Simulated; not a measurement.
# ClH4NSi···HCl···H2O: what the fields show

The calculation's input:

```
crystal:
  periodic: [false, false, false]
  atoms:
    - {symbol: Si, position_ang: [-1.453781, -0.389264, 0.099885]}
    - {symbol: Cl, position_ang: [1.574404, -1.955869, 0.575303]}
    - {symbol: H, position_ang: [-0.980426, -0.945633, -1.183672]}
    - {symbol: H, position_ang: [-1.754374, -1.453014, 1.079654]}
    - {symbol: Cl, position_ang: [-3.202030, 0.618660, -0.320386]}
    - {symbol: H, position_ang: [1.103134, 0.877460, -0.482360]}
    - {symbol: N, position_ang: [-0.351627, 0.813044, 0.708921]}
    - {symbol: H, position_ang: [1.887979, -0.884304, -0.167123]}
    - {symbol: O, position_ang: [1.942913, 0.562196, -0.889027]}
    - {symbol: H, position_ang: [-0.777065, 1.706038, 0.919841]}
    - {symbol: H, position_ang: [0.207189, 0.510997, 1.498262]}
    - {symbol: H, position_ang: [1.803484, 0.539691, -1.839300]}
basis:
  gaussian: {orbitals: def2-TZVPP}
hamiltonian: {xc: pbe0, dispersion: d4}
output: {orbitals: {seedname: orbitals}}
```

Command:

```sh
dft run in.yaml --threads 8 --pin off --events-out ev --progress --plain --max-ram 19148MiB
```

The product side of a reaction path; geometry: PBE0-D4/def2-TZVP.

Method: RKS PBE0-D4/def2-TZVPP.

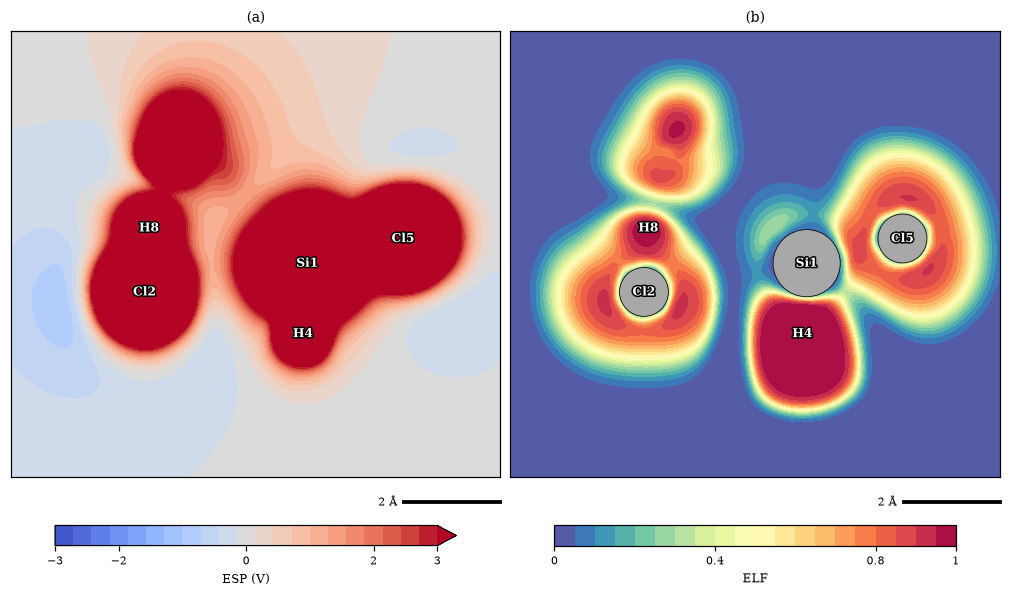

Figure 1. (a) electrostatic potential; (b) ELF on the plane of atoms H4, Si1 and Cl5. Grey discs cover the atomic cores in the ELF map.

Q: Interpret the plot.

A: Atoms in the plane: Si, Cl and H. Si–Cl (2.06 Å): the ELF peaks at about 0.90 between the atoms; a shared but strongly polarised pair. Cl–H (1.34 Å): the ELF climbs to about 1 towards the hydrogen, as it does in any bond to H; a covalent bond by its length. Si–H (1.48 Å): the ELF climbs to about 1 towards the hydrogen. The ELF also peaks beside Cl2, Cl5 and O9, away from the bonds: lone-pair regions. Outside the dense part of the complex the potential is most negative (−0.9 V) near Cl2.

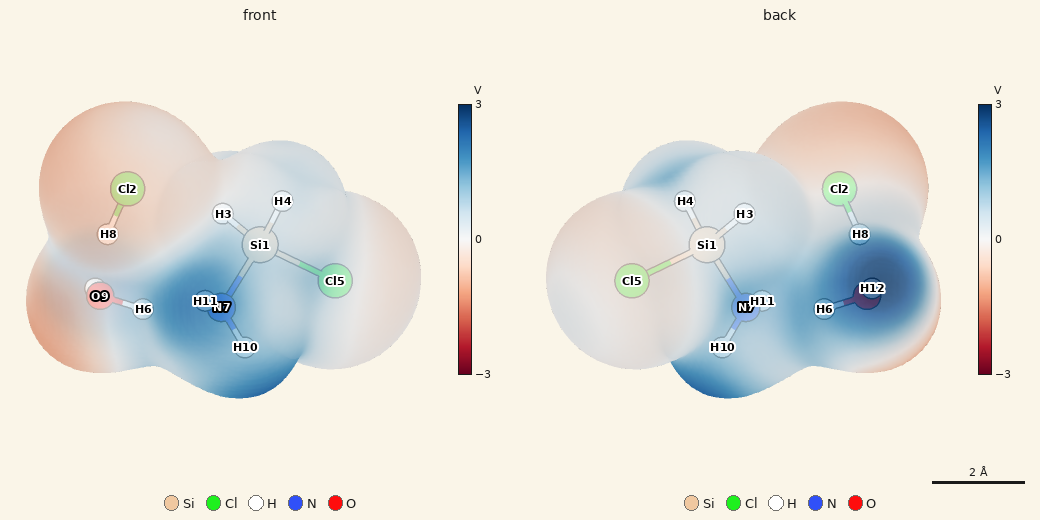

Figure 2. The molecular electrostatic potential painted on the density surface at 0.002 e/bohr³, seen from the front and from behind; red is negative and blue positive.

Q: Describe the electrostatic potential map.

A: The most negative region (about −1.1 V) lies over O9, the most positive (about +2.7 V) over H12. O9 is a likely acceptor of a hydrogen bond.

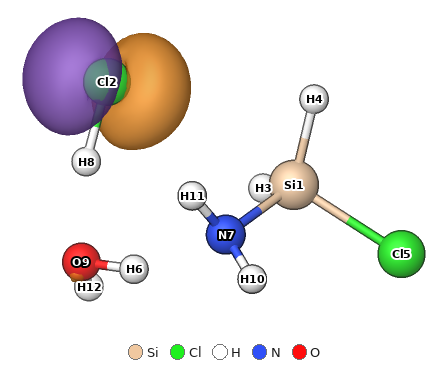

Figure 3. The HOMO−1 at ±0.2 Å⁻³ᐟ² (orange and purple are the two phases), seen at a tilt.

Q: What is the character of this orbital?

A: By Hirshfeld shares it lies mainly on Cl2 (about 85 %); largely a lone pair of Cl2. Its energy is −8.76 eV.

The PBE0-D4/def2-TZVPP run behind this (12 atoms in its input) needed 2.6 s of wall time on 8 threads of Arm Neoverse V1. The host was shared, so the time is rough. The program was a development build.
